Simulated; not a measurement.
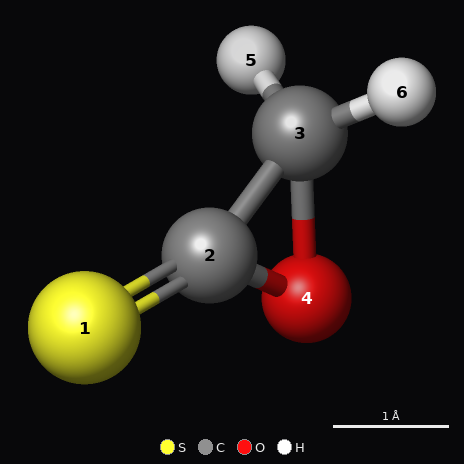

Numbered structure. Computed geometry: PBE0-D4/def2-TZVP optimisation. No frequency run is at hand to confirm it as a minimum.

Give the bond lengths.

| bond | length (Å) | order |
| --- | --- | --- |
| S1–C2 | 1.590 | double |
| C2–C3 | 1.440 | single |
| C2–O4 | 1.319 | single |
| C3–O4 | 1.481 | single |
| C3–H5 | 1.085 | single |
| C3–H6 | 1.085 | single |

Timing: the PBE0-D4/def2-TZVP relaxation behind this (6 atoms in its input) needed 19 s (wall time) on 2 threads of Arm Neoverse V1. The host was shared, and the program was a development build.
